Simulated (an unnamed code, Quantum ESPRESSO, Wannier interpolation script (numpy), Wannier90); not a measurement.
# Berry curvature and Hall response of 1T CrSe2 monolayer, part 3 of 3

How large a transverse current does the Berry curvature of 1T CrSe2 monolayer drive, and how does it follow the filling?

Quantum ESPRESSO and Wannier90; PBE, plane waves, spinors with spin–orbit coupling; Wannier interpolation.

So far. Step 4 (Self-consistent run): The run ends ferromagnetic, in the typed pattern.

**11. Sums over the zone**

Level of this step: Wannier interpolation of PBE plane-wave DFT on spinors with spin-orbit coupling, PseudoDojo norm-conserving fully relativistic potentials; rigid bands, intrinsic parts; majority spin along the axis (Wannier interpolation script (numpy)).

The Berry curvature peaks sharply where spin–orbit coupling splits states near the Fermi energy, so the sum is repeated on finer meshes, and a temperature smooths the occupation step.

A script takes Wannier90's subspace and gauge as they are, with no iterations of its own, and reads the exact spin matrices. Pairs of states closer than 0.02 eV are damped in the spin and orbital sums (the key broadening serves the optics alone). Meshes are rounded to multiples of the Wannier mesh, and the results are averaged over the point group, which imposes its zeros and equalities. The cell holds 16.0 Å along the normal, vacuum included. Logs give S/cm of that cell; tables and results give the sheet's conductance, and components with a current or field along the normal have no meaning. The axis is that of the majority spin, which the programs print as a positive magnetization.

Input file berry.in:

```
seed = w
model = wannier90
reduce_mesh = true
fermi_energy = 0.34786
temperature = 100
threads = 4
electrons = 18
moments = -0.000 0.000 2.463  0.000 -0.000 -0.159  0.000 -0.000 -0.159
meshes = 55 55 1  115 115 1  175 175 1
outer_window = -13.72 21.48
frozen_window = -13.72 3.35
broadening = 0.1
plane = -0.5 -0.5 -0.0  1 0 0  0 1 0
plane_points = 61
node_window = 0.2
node_mesh = 14
```

Started as:

```sh
$ python berry.py berry.in
```

Output:

```text
Wannier interpolation of Berry-phase quantities

 bands 94, functions 28, k-points 25 (5 5 1), neighbours 8
 states in the outer window: 81 to 92; frozen: 23 to 25
 subspace: Omega_I = 30.0164 A^2 [...]; least singular value of the projections 3.65e-01; [...]; share on the trial orbitals 0.9687
 total spread 40.1400 A^2
   n      centre (A)                     spread (A^2)
   1    0.0000    0.0000    7.9950     2.2658
   2    0.0000    0.0000    7.9950     2.4666
   3    0.0000    0.0000    7.9950     0.7342
   4    0.0000    0.0000    7.9950     1.0603
   5    0.0000    0.0000    7.9950     0.7460
   6    0.0000    0.0000    7.9950     0.9056
[...]
sums are averaged over 12 operations of the point group (6 with time reversal)
 Fermi level of the model for 18 electrons at 100 K: 0.3270 eV (-21 meV from the typed one)
 model ready after 1 s

 anomalous Hall conductivity at the Fermi level (S/cm)
   mesh            T = 0: yz          zx          xy    |  T: yz          zx          xy       seconds   points summed
   55   55    1          0.0         0.0       170.7  |         0.0         0.0       173.7       1.1      3025
  115  115    1          0.0         0.0       166.1  |         0.0         0.0       170.0       0.6      1400
  175  175    1          0.0         0.0       169.2  |         0.0         0.0       171.4       1.1      3000
 mesh 55 55 1: spin Hall z:xy x:yz y:zx      -7.4      -3.5      -5.0; orbital     119.8     -38.7     146.8; Nernst   0.000   0.000   0.270
 mesh 115 115 1: spin Hall z:xy x:yz y:zx      -9.0      -3.5      -5.1; orbital     116.4     -38.7     148.7; Nernst   0.000   0.000   0.236
 mesh 175 175 1: spin Hall z:xy x:yz y:zx      -8.9      -3.5      -5.1; orbital     117.3     -38.7     148.0; Nernst   0.000   0.000   0.234
 largest part removed by the averaging on the shifted mesh 55 55 1 (noise of model and mesh): ahc 0, shc 0, ohc 3

 at the Fermi level, T = 100 K: states below 18.000, density of states 2.552 /eV a cell
 anomalous Nernst conductivity yz zx xy (A/(m K)):     0.000     0.000     0.234
 plasma energies xx yy zz (eV):    1.931    1.931    0.000
 spin moment of the model (muB):    0.000    0.000    2.209
 orbital moment about the atoms (muB):   0.0000   0.0000  -0.0325
 spin Hall conductivity ((hbar/e) S/cm); rows current, columns field
   x        15.3        0.0        0.0
             0.0      -15.3       -3.5
             0.0        5.1        0.0
   y         0.0      -15.3        3.5
           -15.3        0.0        0.0
            -5.1        0.0        0.0
   z         0.0       -8.9        0.0
             8.9        0.0        0.0
             0.0        0.0        0.0
 orbital (atom-centred) Hall conductivity ((hbar/e) S/cm); rows current, columns field
   x       155.2        0.0        0.0
             0.0     -155.2      -38.7
             0.0     -148.0        0.0
   y         0.0     -155.2       38.7
          -155.2        0.0        0.0
           148.0        0.0        0.0
   z         0.0      117.3        0.0
          -117.3        0.0        0.0
             0.0        0.0        0.0
[...]
curvature map on 61 x 61 points: largest |Omega| x y z (A^2)        0.2        0.2       47.8

 touching points of neighbouring bands within 0.2 eV: 0 found (0 s; the search isn't exhaustive)
    k (fractional)              lower band  E-EF (eV)  Chern number

 done after 6 s
```

It took 5.9 s on 4 threads of Arm Neoverse V2, shared host; peak memory 0.19 GiB; 14 s of CPU time.

Counting electrons on the dense mesh moves the Fermi energy by -21 meV from the typed one; the mesh and smearing of the self-consistent run and the miss of the model all enter. All sums of the script use the moved value.

The model follows the run's bands within 1.5 eV of the Fermi energy to 9.3 meV r.m.s. and 40 meV at worst, inside the 50 and 400 meV that were set as limits.

On the meshes from coarse to fine the Hall conductance at 100 K reads 0.717, 0.702 and 0.707 e²/h. The last step changes it by under 1 %, so at the Fermi energy the sum has settled for this model.

On the meshes from coarse to fine the spin Hall component z:xy at 100 K reads -0.031, -0.037 and -0.037 (hbar/e) e²/h. The value is small.

T = 100 K, mesh [175, 175, 1]. Anomalous Hall conductivity, xy against shift of the Fermi energy, zero at the neutral filling:

```
shift of the Fermi energy (eV)  anomalous Hall conductivity, xy (e²/h)
                          -1.4                                   0.255
                          -1.2                                  -0.208
                          -1.0                                   -2.11
                          -0.8                                  -0.607
                          -0.6                                   0.354
                          -0.4                                   0.502
                          -0.2                                   0.272
                           0.0                                   0.707
                           0.2                                    0.38
                           0.4                                   0.304
                           0.6                                  -0.174
                           0.8                                  -0.693
                           1.0                                  -0.315
                           1.2                                -0.00500
                           1.4                                  -0.009
```

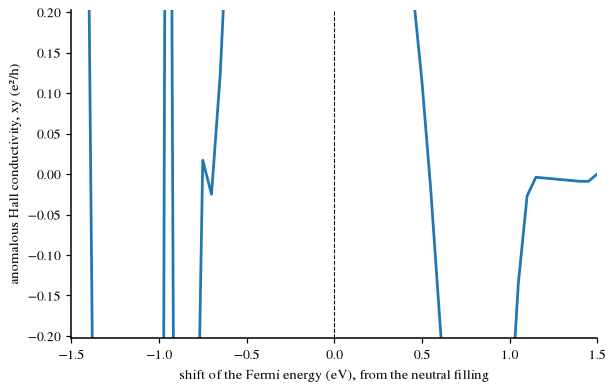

Anomalous Hall conductivity, xy, plotted against shift of the Fermi energy. Below 1 eV the curve runs off the scale.

T = 100 K, mesh [175, 175, 1]. The anomalous Nernst conductivity, xy by shift of the Fermi energy, zero at the neutral filling:

```
shift of the Fermi energy (eV)  anomalous Nernst conductivity, xy (nA/K)
                          -1.4                                      3.72
                          -1.2                                    -0.483
                          -1.0                                     -7.69
                          -0.8                                     -1.18
                          -0.6                                    -0.740
                          -0.4                                      0.08
                          -0.2                                     -1.06
                           0.0                                     0.374
                           0.2                                    -0.003
                           0.4                                     0.123
                           0.6                                     0.304
                           0.8                                    -0.109
                           1.0                                    -0.337
                           1.2                                     0.002
                           1.4                                   0.00200
```

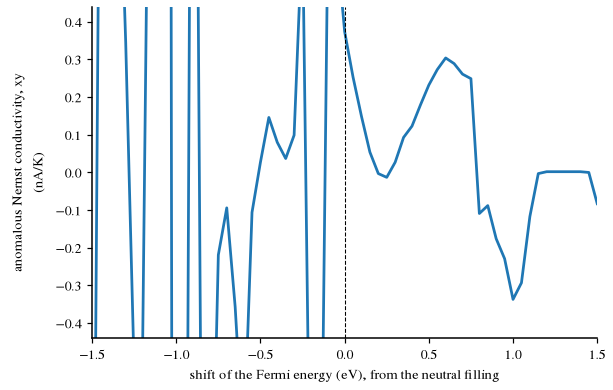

Anomalous Nernst conductivity, xy, plotted against shift of the Fermi energy. Below 1 eV the curve runs off the scale.

Bands and moments of 0 K. The anomalous Nernst conductivity, xy by T:

```
T (K)  anomalous Nernst conductivity, xy (nA/K)
   50                                     0.163
  100                                     0.374
  150                                     0.588
  200                                     0.803
  300                                      1.16
  400                                      1.34
  500                                      1.37
```

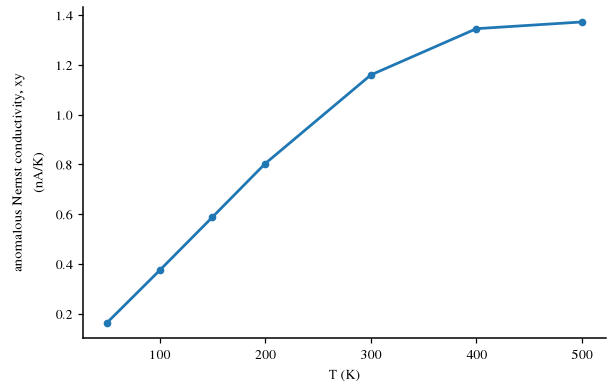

Anomalous Nernst conductivity, xy, plotted against T.

T = 100 K, mesh [175, 175, 1]. Table of spin Hall conductivity, z:xy by shift of the Fermi energy, zero at the neutral filling:

```
shift of the Fermi energy (eV)  spin Hall conductivity, z:xy ((hbar/e) e²/h)
                          -1.4                                        -0.458
                          -1.2                                        -0.474
                          -1.0                                        -0.944
                          -0.8                                         0.486
                          -0.6                                         0.415
                          -0.4                                         0.124
                          -0.2                                         0.147
                           0.0                                       -0.0370
                           0.2                                         0.169
                           0.4                                         0.205
                           0.6                                         0.246
                           0.8                                         0.291
                           1.0                                         0.161
                           1.2                                             0
                           1.4                                        -0.002
```

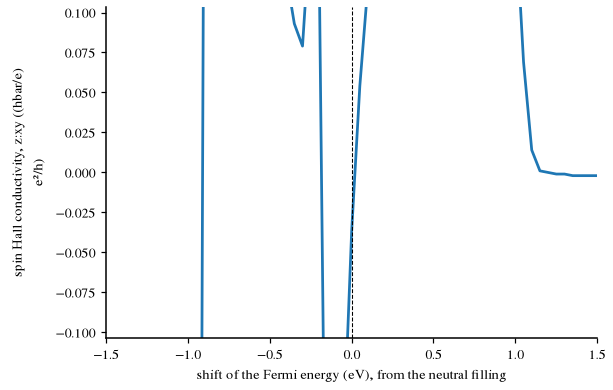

Spin Hall conductivity, z:xy, plotted against shift of the Fermi energy. Below 1 eV the curve runs off the scale.

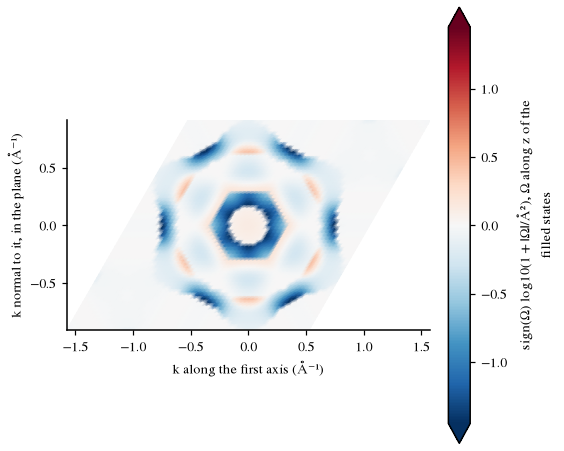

Sign(Ω) log10(1 + |Ω|/Å²), Ω along z of the filled states over k along [1.0, 0.0, 0.0] and k along [0.0, 1.0, 0.0].

**12. By hand**

The log gives 171.4 S/cm for a cell 15.99 Å high. A sheet's conductance is that value times the height: 171.4 S/cm × 15.99×10⁻⁸ cm = 2.741×10⁻⁵ S. One quantum is e²/h = 3.874×10⁻⁵ S, so the sheet carries 0.707 e²/h, whatever the vacuum.

**13. Results**

| Property | Result |
| --- | --- |
| state | ferromagnetic |
| anomalous Hall conductivity at 100 K, σ_xy | 0.707 e²/h |
| anomalous Nernst conductivity at 100 K, α_xy | 0.374 nA/K |
| spin Hall conductivity z:xy (spin:current,field) at 100 K | -0.037 (hbar/e) e²/h |
| Wannier functions | 28, miss along the path 9.3 meV r.m.s. near the Fermi energy |

In words: At 100 K the intrinsic Hall conductivity of the sheet is 0.707 e²/h. The spin Hall conductivity z:xy is -0.037 (hbar/e) e²/h. A shift of the Fermi energy by ±0.1 eV moves the largest component between 0.435 and 1.36 e²/h, so doping, disorder or another functional can change it much. The curvature on the map reaches about 48 Å². In the results only the spin Hall component with the spin along the moments is given; where spin–orbit splittings are small, it also hangs on the damping of close pairs (0.02 eV here). Only the intrinsic part is computed; wherever there are carriers, scattering adds side-jump and skew parts of either sign. The typed magnetic state was kept; it was not shown to be the lowest, and a real sample may order otherwise.

[Logs and program files are shortened in this print: banners, set-up blocks, solver, clock and traceback lines can be left out without a mark of their own.]

[Logs are printed without paths, hosts, clocks, repeated set-up lines and the standing remarks that a program may print on its own settings, such as how far it seeks lower states.]

[Hosts, paths, dates, database ids (printed as entryN), source tags and the programs' standing remarks are cut or masked in the printed files.]

[Where a cell is said to come from a database of computed structures, the database is the Materials Project.]

[Lattice constants of own cells that a recipe calls measured were typed without a cited source.]

[This study's Quantum ESPRESSO runs used version 7.5.]
